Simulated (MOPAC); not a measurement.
Run report: CH6AsSe (charge +1), energy and gradient calculation

System: CH6AsSe, charge +1.
Method: PM3, closed shell (MOPAC 23.2.5).

The geometry comes from this level: GFN2-xTB.

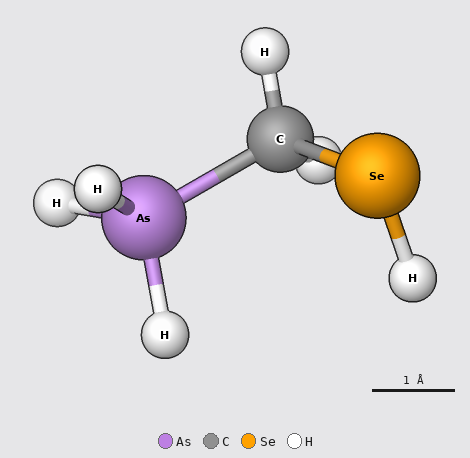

*The input geometry (ball-and-stick view, seen at a tilt).*

Bond lengths as drawn: As–C 1.96 Å, As–H 1.47 to 1.48 Å, C–H 1.09 to 1.10 Å, C–Se 2.00 Å and H–Se 1.45 Å.

### Key numbers

- outcome: converged
- total energy: −19.217777 hartree
- dispersion energy: 0.000000 hartree
- heat of formation: 198.12 kcal/mol
- basis functions: 18
- largest force: 1.638 eV/Å
- HOMO: −13.86 eV
- LUMO: −6.78 eV
- hardware: 1 thread of Arm Neoverse N1, 98 GiB of memory available, shared host
- peak memory: 0.07 GiB

### Notes

MOPAC's energies along a path are heats of formation.

### Input file (input.mop)
```
PM3 GRADIENTS CHARGE=1 BONDS 1SCF DISP AUX(PRECISION=6) THREADS=1
CH6AsSe

As -0.349550 1 0.864210 1 -0.701530 1
C 0.723640 1 -0.602150 1 0.038060 1
Se 0.288320 1 -0.728300 1 1.989660 1
H -1.777300 1 0.602300 1 -0.476500 1
H -0.194280 1 1.173050 1 -2.139650 1
H -0.072130 1 2.096620 1 0.042360 1
H 1.789160 1 -0.363220 1 -0.056210 1
H 0.521830 1 -1.548240 1 -0.473650 1
H -0.929700 1 -1.494270 1 1.777460 1
```

Command:
```bash
mopac input.mop
```

### Log
```
MOPAC v23.2.5
PM3 CALCULATION RESULTS

 *  PM3        - The PM3 Hamiltonian to be used
 *
 *
 *
 *                 CHARGE ON SYSTEM = +1
 *
 *
 *
 *  1SCF       - DO 1 SCF AND THEN STOP
 *  THREADS=1  - MULTI-THREADING NOT USED
 *  AUX        - OUTPUT AUXILIARY INFORMATION
 *  GRADIENTS  - ALL GRADIENTS TO BE PRINTED
 *  DISP       - PRINT DISPERSION AND HYDROGEN BOND ENERGIES
 *  BONDS      - FINAL BOND-ORDER MATRIX TO BE PRINTED
PM3 GRADIENTS CHARGE=1 BONDS 1SCF DISP AUX(PRECISION=6) THREADS=1
 CH6AsSe

   ATOM   CHEMICAL          X               Y               Z
  NUMBER   SYMBOL      (ANGSTROMS)     (ANGSTROMS)     (ANGSTROMS)

     1      As         -0.34955000  *   0.86421000  *  -0.70153000  *
     2       C          0.72364000  *  -0.60215000  *   0.03806000  *
     3      Se          0.28832000  *  -0.72830000  *   1.98966000  *
     4       H         -1.77730000  *   0.60230000  *  -0.47650000  *
     5       H         -0.19428000  *   1.17305000  *  -2.13965000  *
     6       H         -0.07213000  *   2.09662000  *   0.04236000  *
     7       H          1.78916000  *  -0.36322000  *  -0.05621000  *
     8       H          0.52183000  *  -1.54824000  *  -0.47365000  *
     9       H         -0.92970000  *  -1.49427000  *   1.77746000  *

          CARTESIAN COORDINATES

    NO.       ATOM           X           Y           Z

     1        As         -0.3496      0.8642     -0.7015
     2         C          0.7236     -0.6022      0.0381
     3        Se          0.2883     -0.7283      1.9897
     4         H         -1.7773      0.6023     -0.4765
     5         H         -0.1943      1.1730     -2.1397
     6         H         -0.0721      2.0966      0.0424
     7         H          1.7892     -0.3632     -0.0562
     8         H          0.5218     -1.5482     -0.4737
     9         H         -0.9297     -1.4943      1.7775

           Empirical Formula: C H6 As Se  =     9 atoms

      MOLECULAR POINT GROUP   :   C1

      RHF CALCULATION, NO. OF DOUBLY OCCUPIED LEVELS = 10

 -------------------------------------------------------------------------------
 PM3 GRADIENTS CHARGE=1 BONDS 1SCF DISP AUX(PRECISION=6) THREADS=1
 CH6AsSe

     1SCF WAS SPECIFIED, SO BFGS WAS NOT USED
     SCF FIELD WAS ACHIEVED

                              PM3 CALCULATION

          FINAL HEAT OF FORMATION =        198.12328 KCAL/MOL =     828.94781 KJ/MOL

          TOTAL ENERGY            =     -12059.33723 KCAL/MOL = ELECTRONIC ENERGY + CORE-CORE REPULSION
          ENERGY OF ATOMS         =      12257.46051 KCAL/MOL
                              SUM =        198.12328 KCAL/MOL
          DISPERSION ENERGY       =          0.00000 KCAL/MOL
                              SUM =        198.12328 KCAL/MOL = FINAL HEAT OF FORMATION

          TOTAL ENERGY            =       -522.94236 EV
          ELECTRONIC ENERGY       =      -1475.08530 EV
          CORE-CORE REPULSION     =        952.14295 EV
          COSMO AREA              =        118.65 SQUARE ANGSTROMS
          COSMO VOLUME            =        107.44 CUBIC ANGSTROMS

          GRADIENT NORM           =         53.06075          =       17.68692 PER ATOM
          IONIZATION POTENTIAL    =         13.857979 EV
          HOMO LUMO ENERGIES (EV) =        -13.858 -6.778
          NO. OF FILLED LEVELS    =         10
          MOLECULAR WEIGHT        =        171.9400         POINT GROUP:  C1

          MOLECULAR DIMENSIONS (Angstroms)

            Atom       Atom       Distance
            H     9    H     5     4.79575
            H     7    H     4     3.70370
            H     8    H     6     3.13820

          SCF CALCULATIONS        =          1

          WALL-CLOCK TIME         =      0.012 SECONDS
          COMPUTATION TIME        =      0.012 SECONDS

          LARGEST ATOMIC GRADIENTS

          Atom     Label                     Cartesian Gradients           Cartesian Coordinates       |Gradient|
                                           X          Y          Z        X          Y          Z

             3      Se                  -8.528    -10.009     35.408    0.28832   -0.72830    1.98966     37.771
             2       C                  21.138    -16.268    -17.428    0.72364   -0.60215    0.03806     31.862
             1      As                  -4.096      6.273     -8.914   -0.34955    0.86421   -0.70153     11.644
             5       H                  -4.157      6.635     -6.255   -0.19428    1.17305   -2.13965     10.022
             9       H                   4.888      5.881     -3.117   -0.92970   -1.49427    1.77746      8.257
             4       H                  -3.775      4.723     -0.472   -1.77730    0.60230   -0.47650      6.065
             6       H                  -3.961      3.062     -0.811   -0.07213    2.09662    0.04236      5.072
             8       H                  -1.007     -1.332      1.684    0.52183   -1.54824   -0.47365      2.371
             7       H                  -0.501      1.036     -0.096    1.78916   -0.36322   -0.05621      1.155

       FINAL  POINT  AND  DERIVATIVES

   PARAMETER     ATOM    TYPE            VALUE        GRADIENT
      1          1 As    CARTESIAN X    -0.349550     -4.095992  KCAL/ANGSTROM
      2          1 As    CARTESIAN Y     0.864210      6.272603  KCAL/ANGSTROM
      3          1 As    CARTESIAN Z    -0.701530     -8.913609  KCAL/ANGSTROM
      4          2  C    CARTESIAN X     0.723640     21.137877  KCAL/ANGSTROM
      5          2  C    CARTESIAN Y    -0.602150    -16.268083  KCAL/ANGSTROM
      6          2  C    CARTESIAN Z     0.038060    -17.427544  KCAL/ANGSTROM
      7          3 Se    CARTESIAN X     0.288320     -8.527617  KCAL/ANGSTROM
      8          3 Se    CARTESIAN Y    -0.728300    -10.008529  KCAL/ANGSTROM
      9          3 Se    CARTESIAN Z     1.989660     35.407917  KCAL/ANGSTROM
     10          4  H    CARTESIAN X    -1.777300     -3.775247  KCAL/ANGSTROM
     11          4  H    CARTESIAN Y     0.602300      4.722789  KCAL/ANGSTROM
     12          4  H    CARTESIAN Z    -0.476500     -0.472057  KCAL/ANGSTROM
     13          5  H    CARTESIAN X    -0.194280     -4.157448  KCAL/ANGSTROM
     14          5  H    CARTESIAN Y     1.173050      6.635290  KCAL/ANGSTROM
     15          5  H    CARTESIAN Z    -2.139650     -6.254747  KCAL/ANGSTROM
     16          6  H    CARTESIAN X    -0.072130     -3.961154  KCAL/ANGSTROM
     17          6  H    CARTESIAN Y     2.096620      3.061706  KCAL/ANGSTROM
     18          6  H    CARTESIAN Z     0.042360     -0.811265  KCAL/ANGSTROM
     19          7  H    CARTESIAN X     1.789160     -0.501457  KCAL/ANGSTROM
     20          7  H    CARTESIAN Y    -0.363220      1.035625  KCAL/ANGSTROM
     21          7  H    CARTESIAN Z    -0.056210     -0.095582  KCAL/ANGSTROM
     22          8  H    CARTESIAN X     0.521830     -1.006684  KCAL/ANGSTROM
     23          8  H    CARTESIAN Y    -1.548240     -1.332053  KCAL/ANGSTROM
     24          8  H    CARTESIAN Z    -0.473650      1.683594  KCAL/ANGSTROM
     25          9  H    CARTESIAN X    -0.929700      4.887721  KCAL/ANGSTROM
     26          9  H    CARTESIAN Y    -1.494270      5.880652  KCAL/ANGSTROM
     27          9  H    CARTESIAN Z     1.777460     -3.116707  KCAL/ANGSTROM

   ATOM   CHEMICAL          X               Y               Z
  NUMBER   SYMBOL      (ANGSTROMS)     (ANGSTROMS)     (ANGSTROMS)

     1      As         -0.34955000  *   0.86421000  *  -0.70153000  *
     2       C          0.72364000  *  -0.60215000  *   0.03806000  *
     3      Se          0.28832000  *  -0.72830000  *   1.98966000  *
     4       H         -1.77730000  *   0.60230000  *  -0.47650000  *
     5       H         -0.19428000  *   1.17305000  *  -2.13965000  *
     6       H         -0.07213000  *   2.09662000  *   0.04236000  *
     7       H          1.78916000  *  -0.36322000  *  -0.05621000  *
     8       H          0.52183000  *  -1.54824000  *  -0.47365000  *
     9       H         -0.92970000  *  -1.49427000  *   1.77746000  *

                             CARTESIAN COORDINATES

   1   As       -0.349550000     0.864210000    -0.701530000
   2    C        0.723640000    -0.602150000     0.038060000
   3   Se        0.288320000    -0.728300000     1.989660000
   4    H       -1.777300000     0.602300000    -0.476500000
   5    H       -0.194280000     1.173050000    -2.139650000
   6    H       -0.072130000     2.096620000     0.042360000
   7    H        1.789160000    -0.363220000    -0.056210000
   8    H        0.521830000    -1.548240000    -0.473650000
   9    H       -0.929700000    -1.494270000     1.777460000

           Empirical Formula: C H6 As Se  =     9 atoms

      MOLECULAR POINT GROUP   :   C1

                  EIGENVALUES
 -34.63104 -26.94508 -23.34882 -21.04739 -20.00559 -18.69892 -18.65645 -17.82229
 -15.60728 -13.85798  -6.77819  -5.65602  -4.36308  -4.14383  -4.07395  -4.01372
  -1.49512  -1.37144

              NET ATOMIC CHARGES AND DIPOLE CONTRIBUTIONS

  ATOM NO.   TYPE          CHARGE      No. of ELECS.   s-Pop       p-Pop
    1         As           1.315685        3.6843     1.26761     2.41670
    2          C          -0.463383        4.4634     1.23356     3.22983
    3         Se           0.192546        5.8075     1.90399     3.90347
    4          H          -0.111262        1.1113     1.11126
    5          H          -0.111929        1.1119     1.11193
    6          H          -0.097222        1.0972     1.09722
    7          H           0.146547        0.8535     0.85345
    8          H           0.139295        0.8607     0.86071
    9          H          -0.010277        1.0103     1.01028
 DIPOLE           X         Y         Z       TOTAL
 POINT-CHG.    -0.939     2.965    -4.633     5.580
 HYBRID        -0.679    -0.549    -1.044     1.361
 SUM           -1.618     2.416    -5.677     6.378

          ATOMIC ORBITAL ELECTRON POPULATIONS

     Atom    s        px        py        pz
    1 As   1.26761   0.80190   0.79613   0.81868
    2  C   1.23356   1.10315   1.06293   1.06376
    3 Se   1.90399   1.28549   1.69126   0.92672
    4  H   1.11126
    5  H   1.11193
    6  H   1.09722
    7  H   0.85345
    8  H   0.86071
    9  H   1.01028

          BONDING CONTRIBUTION OF EACH M.O.

  1.7552  1.6718  1.4084  1.8925  1.8687  2.0311  1.9491  1.9821  0.9182  0.2517
 -2.3366 -1.9507 -1.8898 -1.8852 -1.8885 -1.8928 -1.9592 -1.9260

            (VALENCIES)   BOND ORDERS

     1 As     (3.808)     6  H 0.946     4  H 0.942     2  C 0.938     5  H 0.920     3 Se 0.050

     2  C     (3.912)     3 Se 0.992     8  H 0.965     7  H 0.958     1 As 0.938     4  H 0.020     6  H 0.019
                          5  H 0.017

     3 Se     (2.084)     2  C 0.992     9  H 0.991     1 As 0.050     5  H 0.036

     4  H     (0.988)     1 As 0.942     2  C 0.020

     5  H     (0.987)     1 As 0.920     3 Se 0.036     2  C 0.017

     6  H     (0.991)     1 As 0.946     2  C 0.019

     7  H     (0.979)     2  C 0.958

     8  H     (0.981)     2  C 0.965

     9  H     (1.000)     3 Se 0.991

 *                    *
 * JOB ENDED NORMALLY *
 *                    *

 TOTAL JOB TIME:             0.02 SECONDS

 == MOPAC DONE ==
```

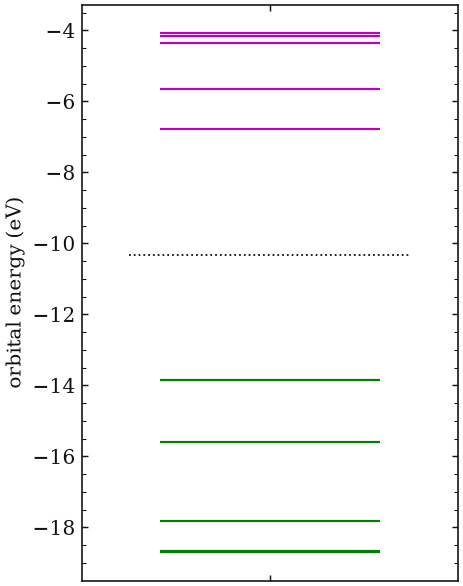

*Orbital energies near the frontier; the dotted line parts filled from empty levels, and levels within 0.02 eV of each other stand side by side.*

Highest filled −13.86 eV, lowest empty −6.78 eV, 7.08 eV apart.
